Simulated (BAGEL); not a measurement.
# One shape, several levels: SO2F2 (sulfuryl fluoride)

Wanted: a comparison of 4 runs (B3LYP/6-31G*, B3LYP/6-311+G**, PBE0/6-311+G**, RI-MP2/6-311+G**) of SO2F2 (sulfuryl fluoride). 

The results are computed with BAGEL 1.2.2.

14 further runs of the same task are left out: 2 that didn't finish, 12 set aside as unsound or not needed.

### Step 1. Starting point

SO2F2: 5 atoms, total charge 0, spin state singlet. SMILES: `O=S(=O)(F)F`. Geometry: relaxed at PBE0-D4/def2-TZVP.

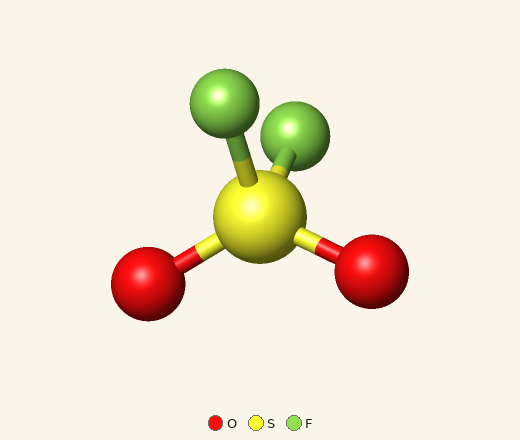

Viewed from a chosen angle; oxygen red, sulfur yellow, fluorine green.

### Step 2. The energy at B3LYP/6-31G(d) (density fitting with qzvpp-jkfit, spherical functions) (run 1)

Contents of job.json:

```json
{ "bagel": [

{
  "title": "molecule",
  "basis": "6-31gs.json",
  "df_basis": "qzvpp-jkfit",
  "angstrom": "true",
  "geometry": [
    { "atom": "O", "xyz": [      -0.388200,      -0.151100,       1.421700 ] },
    { "atom": "S", "xyz": [       0.070900,      -0.096900,       0.095900 ] },
    { "atom": "O", "xyz": [       1.129600,      -0.862200,      -0.418700 ] },
    { "atom": "F", "xyz": [      -1.140900,      -0.267600,      -0.837400 ] },
    { "atom": "F", "xyz": [       0.328600,       1.377800,      -0.261400 ] }
  ]
},

{ "title": "ks", "xc_func": "b3lyp" },

{ "title": "print", "file": "orbitals.molden", "orbitals": "true" }

]}
```

The basis set 6-31G* is read from a file made from the Basis Set Exchange's data (not shown).

The run is started by

```bash
$ BAGEL_NUM_THREADS=1 BAGEL job.json > job.out
```

Output:

```text
* using 1 threads per process

  ===============================================================
  ===============================================================

  *** Geometry ***

  { "atom" : "O", "xyz" : [     -0.733592,     -0.285538,      2.686624 ] },
  { "atom" : "S", "xyz" : [      0.133982,     -0.183114,      0.181225 ] },
  { "atom" : "O", "xyz" : [      2.134635,     -1.629322,     -0.791228 ] },
  { "atom" : "F", "xyz" : [     -2.155989,     -0.505691,     -1.582457 ] },
  { "atom" : "F", "xyz" : [      0.620964,      2.603665,     -0.493974 ] },

  Number of auxiliary basis functions:      436

  Since a DF basis is specified, we compute 2- and 3-index integrals:
    o Being stored without compression. Storage requirement is 0.019 GB

  Number of basis functions:       74
  Number of electrons      :       50

    * METHOD: MOLECULE                             0.44

  *** Kohn-Sham DFT ***

    * Removing 9320 points whose weight is below 1.00e-10
    * Grid points: 65210

  === Nuclear Repulsion ===
   291.8360811508

       - DIIS with orbital gradients will be used.

  === KS iteration (b3lyp / 6-31gs.json) ===
      0       -698.60150588          0.16478632           0.48
      1       -716.55181005          0.22172743           0.53
      2       -705.15716207          0.18540134           0.37
      3       -739.41100214          0.12135432           0.37
      4       -747.10492541          0.05682743           0.41
      5       -747.73352269          0.03382092           0.48
      6       -748.08444563          0.01853529           0.41
      7       -748.22017113          0.00302188           0.34
      8       -748.22476938          0.00116788           0.38
      9       -748.22528773          0.00018717           0.34
     10       -748.22530104          0.00002021           0.32
     11       -748.22530116          0.00001255           0.37
     12       -748.22530121          0.00000341           0.35
     13       -748.22530122          0.00000080           0.33
     14       -748.22530122          0.00000038           0.33
     15       -748.22530122          0.00000004           0.33
     16       -748.22530122          0.00000002           0.32
     17       -748.22530122          0.00000001           0.32
    * SCF iteration converged.

    * Permanent dipole moment:
           (    0.214951,    -0.293715,     0.290931) a.u.

    * METHOD: KS                                   7.27

    * METHOD: PRINT                                0.02

  ===============================================================
```

It took 8.1 s on 1 thread of Intel Xeon Platinum 8259CL at 2.50GHz (Skylake/Cascade Lake), shared host; peak memory 0.27 GiB.

### Step 3. The energy at B3LYP/6-311+G(d,p) (density fitting with qzvpp-jkfit) (run 2)

Contents of job.json:

```json
{ "bagel": [

{
  "title": "molecule",
  "basis": "6-311+gss.json",
  "df_basis": "qzvpp-jkfit",
  "angstrom": "true",
  "geometry": [
    { "atom": "O", "xyz": [   -0.388200,   -0.151100,    1.421700 ] },
    { "atom": "S", "xyz": [    0.070900,   -0.096900,    0.095900 ] },
    { "atom": "O", "xyz": [    1.129600,   -0.862200,   -0.418700 ] },
    { "atom": "F", "xyz": [   -1.140900,   -0.267600,   -0.837400 ] },
    { "atom": "F", "xyz": [    0.328600,    1.377800,   -0.261400 ] }
  ]
},
{ "title": "ks", "xc_func": "b3lyp" },
{ "title": "print", "file": "orbitals.molden", "orbitals": "true" }

]}
```

The basis set 6-311+G** is read from a file made from the Basis Set Exchange's data (not shown).

The run is started by

```bash
$ BAGEL_NUM_THREADS=1 BAGEL job.json > job.out
```

Output:

```text
* using 1 threads per process

  ===============================================================
  ===============================================================

  *** Geometry ***

  { "atom" : "O", "xyz" : [     -0.733592,     -0.285538,      2.686624 ] },
  { "atom" : "S", "xyz" : [      0.133982,     -0.183114,      0.181225 ] },
  { "atom" : "O", "xyz" : [      2.134635,     -1.629322,     -0.791228 ] },
  { "atom" : "F", "xyz" : [     -2.155989,     -0.505691,     -1.582457 ] },
  { "atom" : "F", "xyz" : [      0.620964,      2.603665,     -0.493974 ] },

  Number of auxiliary basis functions:      436

  Since a DF basis is specified, we compute 2- and 3-index integrals:
    o Being stored without compression. Storage requirement is 0.049 GB

  Number of basis functions:      118
  Number of electrons      :       50

    * METHOD: MOLECULE                             0.35

  *** Kohn-Sham DFT ***

    * Removing 9320 points whose weight is below 1.00e-10
    * Grid points: 65210

  === Nuclear Repulsion ===
   291.8360811508

       - DIIS with orbital gradients will be used.

  === KS iteration (b3lyp / 6-311+gss.json) ===
      0       -626.24492436          0.34268331           0.49
      1       -546.30288497          0.26257258           0.83
      2       -656.25430087          0.28804913           0.48
      3       -723.13186072          0.17463232           0.49
      4       -742.52841856          0.10682151           0.49
      5       -742.66954481          0.10196347           0.59
      6       -746.03761295          0.06852992           0.51
      7       -748.13689397          0.02184907           0.50
      8       -748.30517916          0.01195610           0.51
      9       -748.36165354          0.00379945           0.51
     10       -748.36805433          0.00028804           0.50
     11       -748.36807810          0.00019901           0.47
     12       -748.36809347          0.00004008           0.46
     13       -748.36809412          0.00000353           0.46
     14       -748.36809412          0.00000358           0.50
     15       -748.36809413          0.00000153           0.54
     16       -748.36809413          0.00000064           0.51
     17       -748.36809413          0.00000017           0.50
     18       -748.36809413          0.00000002           0.50
     19       -748.36809413          0.00000001           0.50
    * SCF iteration converged.

    * Permanent dipole moment:
           (    0.170368,    -0.232781,     0.230636) a.u.

    * METHOD: KS                                  10.97

    * METHOD: PRINT                                0.03

  ===============================================================
```

It took 12 s on 1 thread of Intel Xeon Platinum 8259CL at 2.50GHz (Skylake/Cascade Lake), shared host; peak memory 0.38 GiB.

### Step 4. A single-point energy at PBE0/6-311+G(d,p) (density fitting with qzvpp-jkfit) (run 3)

Contents of input.json:

```json
{ "bagel" : [

{
  "title" : "molecule",
  "basis" : "6-311+gss.json",
  "df_basis" : "qzvpp-jkfit",
  "angstrom" : true,
  "geometry" : [
    { "atom" : "O", "xyz" : [   -0.388200,   -0.151100,    1.421700 ] },
    { "atom" : "S", "xyz" : [    0.070900,   -0.096900,    0.095900 ] },
    { "atom" : "O", "xyz" : [    1.129600,   -0.862200,   -0.418700 ] },
    { "atom" : "F", "xyz" : [   -1.140900,   -0.267600,   -0.837400 ] },
    { "atom" : "F", "xyz" : [    0.328600,    1.377800,   -0.261400 ] }
  ]
},
{
  "title" : "ks",
  "xc_func" : "pbe0"
},
{
  "title" : "print",
  "file" : "orbitals.molden",
  "orbitals" : true
}

]}
```

The basis set 6-311+G** is read from a file made from the Basis Set Exchange's data (not shown).

The run is started by

```bash
$ BAGEL_NUM_THREADS=1 BAGEL input.json > input.out
```

Output:

```text
* using 1 threads per process

  ===============================================================
  ===============================================================

  *** Geometry ***

  { "atom" : "O", "xyz" : [     -0.733592,     -0.285538,      2.686624 ] },
  { "atom" : "S", "xyz" : [      0.133982,     -0.183114,      0.181225 ] },
  { "atom" : "O", "xyz" : [      2.134635,     -1.629322,     -0.791228 ] },
  { "atom" : "F", "xyz" : [     -2.155989,     -0.505691,     -1.582457 ] },
  { "atom" : "F", "xyz" : [      0.620964,      2.603665,     -0.493974 ] },

  Number of auxiliary basis functions:      436

  Since a DF basis is specified, we compute 2- and 3-index integrals:
    o Being stored without compression. Storage requirement is 0.049 GB

  Number of basis functions:      118
  Number of electrons      :       50

    * METHOD: MOLECULE                             0.34

  *** Kohn-Sham DFT ***

    * Removing 9320 points whose weight is below 1.00e-10
    * Grid points: 65210

  === Nuclear Repulsion ===
   291.8360811508

       - DIIS with orbital gradients will be used.

  === KS iteration (pbe0 / 6-311+gss.json) ===
      0       -625.69204153          0.34282642           0.47
      1       -545.09338380          0.26242247           0.51
      2       -656.67658379          0.28419977           0.45
      3       -723.01702666          0.17501975           0.52
      4       -741.68468298          0.10983786           0.62
      5       -741.95138184          0.10363375           0.46
      6       -745.55561334          0.06878949           0.46
      7       -747.70152192          0.01918703           0.48
      8       -747.83970935          0.00936831           0.44
      9       -747.87323897          0.00359773           0.45
     10       -747.87903065          0.00023495           0.44
     11       -747.87904815          0.00013332           0.46
     12       -747.87905504          0.00003281           0.45
     13       -747.87905548          0.00000319           0.46
     14       -747.87905549          0.00000185           0.44
     15       -747.87905549          0.00000105           0.46
     16       -747.87905549          0.00000070           0.46
     17       -747.87905549          0.00000008           0.44
     18       -747.87905549          0.00000008           0.49
     19       -747.87905549          0.00000001           0.44
    * SCF iteration converged.

    * Permanent dipole moment:
           (    0.170813,    -0.233387,     0.231241) a.u.

    * METHOD: KS                                   9.98

    * METHOD: PRINT                                0.03

  ===============================================================
```

It took 11 s on 1 thread of Intel Xeon Platinum 8259CL at 2.50GHz (Skylake/Cascade Lake), shared host; peak memory 0.38 GiB.

### Step 5. The energy at RI-MP2/6-311+G(d,p) (density fitting with qzvpp-jkfit) (run 4)

Contents of job.json:

```json
{ "bagel" : [

{
  "title" : "molecule",
  "basis" : "6-311+gss.json",
  "df_basis" : "qzvpp-jkfit",
  "angstrom" : "true",
  "geometry" : [
    { "atom" : "O", "xyz" : [      -0.388200,      -0.151100,       1.421700 ] },
    { "atom" : "S", "xyz" : [       0.070900,      -0.096900,       0.095900 ] },
    { "atom" : "O", "xyz" : [       1.129600,      -0.862200,      -0.418700 ] },
    { "atom" : "F", "xyz" : [      -1.140900,      -0.267600,      -0.837400 ] },
    { "atom" : "F", "xyz" : [       0.328600,       1.377800,      -0.261400 ] }
  ]
},

{
  "title" : "hf",
  "charge" : 0
},

{
  "title" : "mp2",
  "charge" : 0,
  "ncore" : 9
}

]}
```

The basis set 6-311+G** is read from a file made from the Basis Set Exchange's data (not shown).

The run is started by

```bash
$ BAGEL_NUM_THREADS=1 BAGEL job.json > job.out
```

Output:

```text
* using 1 threads per process

  ===============================================================
  ===============================================================

  *** Geometry ***

  { "atom" : "O", "xyz" : [     -0.733592,     -0.285538,      2.686624 ] },
  { "atom" : "S", "xyz" : [      0.133982,     -0.183114,      0.181225 ] },
  { "atom" : "O", "xyz" : [      2.134635,     -1.629322,     -0.791228 ] },
  { "atom" : "F", "xyz" : [     -2.155989,     -0.505691,     -1.582457 ] },
  { "atom" : "F", "xyz" : [      0.620964,      2.603665,     -0.493974 ] },

  Number of auxiliary basis functions:      436

  Since a DF basis is specified, we compute 2- and 3-index integrals:
    o Being stored without compression. Storage requirement is 0.049 GB

  Number of basis functions:      118
  Number of electrons      :       50

    * METHOD: MOLECULE                             0.33

  *** RHF ***

  === Nuclear Repulsion ===
   291.8360811508

      * DIIS with orbital gradients will be used.

  === RHF iteration (6-311+gss.json) ===
      0       -745.68551394          0.03107120           0.12
      1       -745.93226852          0.02229288           0.12
      2       -746.12821354          0.00151645           0.12
      3       -746.12954507          0.00070576           0.12
      4       -746.12984732          0.00016979           0.17
      5       -746.12986627          0.00004887           0.11
      6       -746.12986923          0.00001759           0.11
      7       -746.12986958          0.00000415           0.11
      8       -746.12986959          0.00000178           0.11
      9       -746.12986959          0.00000046           0.11
     10       -746.12986959          0.00000020           0.11
     11       -746.12986959          0.00000006           0.11
     12       -746.12986959          0.00000002           0.11
     13       -746.12986959          0.00000000           0.13
    * SCF iteration converged.

    * Permanent dipole moment:
           (    0.197386,    -0.269714,     0.267218) a.u.

    * METHOD: HF                                   1.92

  *** RHF ***

  === Nuclear Repulsion ===
   291.8360811508

      * DIIS with orbital gradients will be used.

  === RHF iteration (6-311+gss.json) ===
      0       -746.12986959          0.00000000           0.11
    * SCF iteration converged.

    * Permanent dipole moment:
           (    0.197386,    -0.269714,     0.267218) a.u.

  === DF-MP2 calculation ===

    * freezing 9 orbitals
    * 3-index integral transformation done
    * assembly done

      MP2 correlation energy:   -0.9613939868      0.10

      MP2 total energy:       -747.0912635771

    * METHOD: MP2                                  0.36

  ===============================================================
```

It took 2.9 s on 1 thread of Intel Xeon Platinum 8259CL at 2.50GHz (Skylake/Cascade Lake), shared host; peak memory 0.14 GiB.

### Step 6. Overview of the runs

```csv
run,level,frozen core orbitals,energy (Eh),dipole moment (D),HOMO energy (eV),LUMO energy (eV),wall time
1,"B3LYP/6-31G* (density fitting with qzvpp-jkfit, spherical functions)",–,-748.225301,1.18,-9.96,0.14,8.1 s
2,B3LYP/6-311+G** (density fitting with qzvpp-jkfit),–,-748.368094,0.94,-10.50,-1.10,12 s
3,PBE0/6-311+G** (density fitting with qzvpp-jkfit),–,-747.879055,0.94,-10.79,-0.70,11 s
4,RI-MP2/6-311+G** (density fitting with qzvpp-jkfit),9,-747.091264,–,–,–,2.9 s
```

### Step 7. What came out

| quantity | value |
| --- | --- |
| run 4: total energy | -747.09126 Eh |
| run 4: correlation energy (9 core orbitals frozen) | -961.4 mEh |

**Reading.** Over runs 1, 2, 3 the dipole moment (its size) runs from 0.94 D (B3LYP/6-311+G**) to 1.18 D (B3LYP/6-31G*). Over runs 1, 2, 3 the HOMO–LUMO gap runs from 9.40 eV (B3LYP/6-311+G**) to 10.11 eV (B3LYP/6-31G*). Totals of different functionals can't be ranked against each other. All runs together took 34 s, the longest 12 s.
